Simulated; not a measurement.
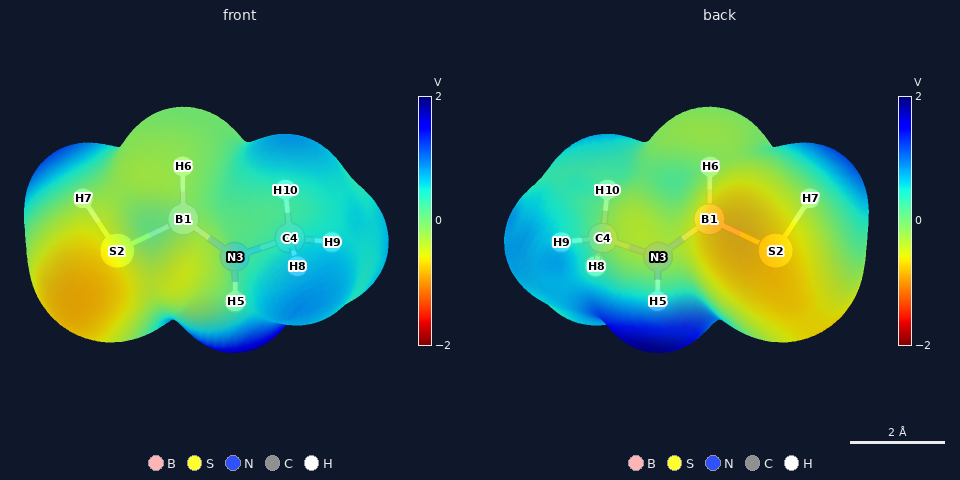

CH6BNS. The molecular electrostatic potential painted on the density surface at 0.002 e/bohr³, seen from the front and from behind; red is negative and blue positive.

The reactant side of a reaction path; geometry: PBE0-D4/def2-TZVP.

These are results of RKS PBE0-D4/def2-TZVPP, not measurements.

Input

```
crystal:
  periodic: [false, false, false]
  atoms:
    - {symbol: B, position_ang: [0.608128, -0.737615, -0.202895]}
    - {symbol: S, position_ang: [1.949726, -1.129602, -1.368056]}
    - {symbol: N, position_ang: [-0.023704, 0.497702, -0.264464]}
    - {symbol: C, position_ang: [-1.097444, 0.940961, 0.592837]}
    - {symbol: H, position_ang: [0.260392, 1.176796, -0.953819]}
    - {symbol: H, position_ang: [0.268893, -1.539520, 0.615102]}
    - {symbol: H, position_ang: [2.190785, -2.362072, -0.902505]}
    - {symbol: H, position_ang: [-0.817602, 1.833401, 1.161439]}
    - {symbol: H, position_ang: [-2.001740, 1.171156, 0.020715]}
    - {symbol: H, position_ang: [-1.337335, 0.148794, 1.301746]}
basis:
  gaussian: {orbitals: def2-TZVPP}
hamiltonian: {xc: pbe0, dispersion: d4}
output: {orbitals: {seedname: orbitals}}
```

Command:

```sh
dft run in.yaml --threads 4 --pin off --events-out ev --progress --plain --max-ram 9574MiB
```

> Where is the surface potential most negative and most positive?

The most negative region (about −0.9 V) lies over S2, the most positive (about +1.9 V) over H5.

Time and hardware: a run of the PBE0-D4/def2-TZVPP calculation behind this (10 atoms in its input) took 2.4 s on 4 threads of Arm Neoverse V1. The host was shared, and the program was a development build.
